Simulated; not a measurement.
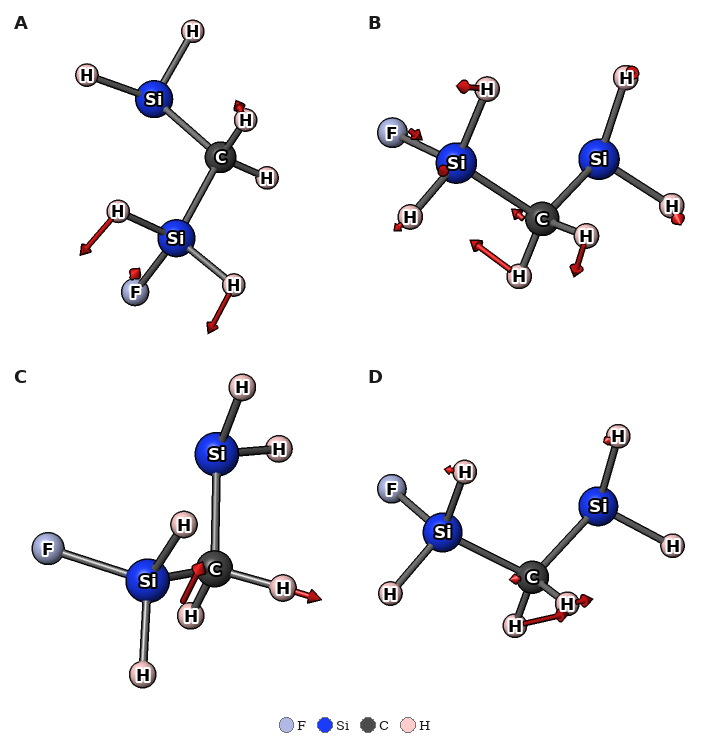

4 normal modes of one molecule or complex, as arrows. Charge 0, doublet. Harmonic vibrations computed with UKS PBE0-D4/def2-TZVP at a stationary point of the same level.

> Match the panels to the wavenumbers 273 cm⁻¹, 863 cm⁻¹, 1070 cm⁻¹, 3101 cm⁻¹.

A: 863 cm⁻¹
B: 273 cm⁻¹, angle bending
C: 3101 cm⁻¹, out-of-phase stretching of 2 C–H bonds
D: 1070 cm⁻¹

Time and hardware: the PBE0-D4/def2-TZVP vibrational analysis behind this (10 atoms in its input) took 2 min of wall time on 4 threads of Arm Neoverse V2. The host was shared, and the program was a development build.
